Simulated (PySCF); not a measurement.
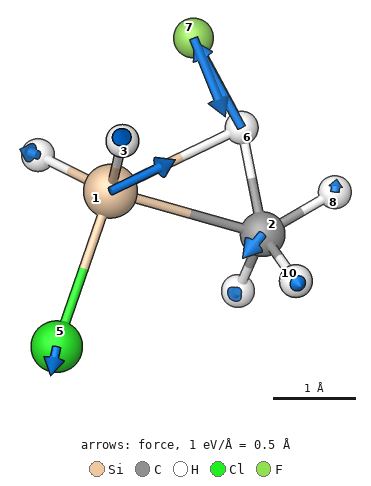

Starting geometry of CH6ClFSi (coarse preliminary run) with the computed forces as blue arrows. The picture is a ball-and-stick view, seen at a tilt.

The reaction that was planned forms Si1–F7, C2–H6 and breaks Si1–C2, H6–F7 (atoms numbered from 1 in input order).

These are results of RKS PBE0-D4/def2-SVP, partitioned rational-function steps on a Bofill-updated Hessian (PySCF), not measurements. 

What follows when this structure is relaxed?

Answer. It isn't relaxed: the largest force vector, on an H atom, is 2.48 eV/Å. The final displacements have little in common with the starting forces (cosine between the two patterns 0.19). Over 4 geometry steps the energy falls by 4.41 kcal/mol. The largest moves after the best rigid fit, 0.18 Å, are those of Si and Cl atoms. By element the largest moves are Cl 0.18 Å, Si 0.17 Å, F 0.14 Å, H 0.11 Å, C 0.05 Å. Among the contacts that change: F–Si 2.206 → 1.894 Å, H–Si 1.935 → 1.796 Å, Cl–Si 2.053 → 2.132 Å, C–H 1.325 → 1.286 Å. Bond angles that change, for instance: C–Si–Cl 97.5° → 88.7°, Si–C–H 64.9° → 57.6°, H–Si–Cl 103.8° → 97.8°.

Timing: a run of the PySCF calculation behind this (10 atoms in its input) took 35 s of wall time on 4 threads of Arm Neoverse V1. The host was shared with other jobs.
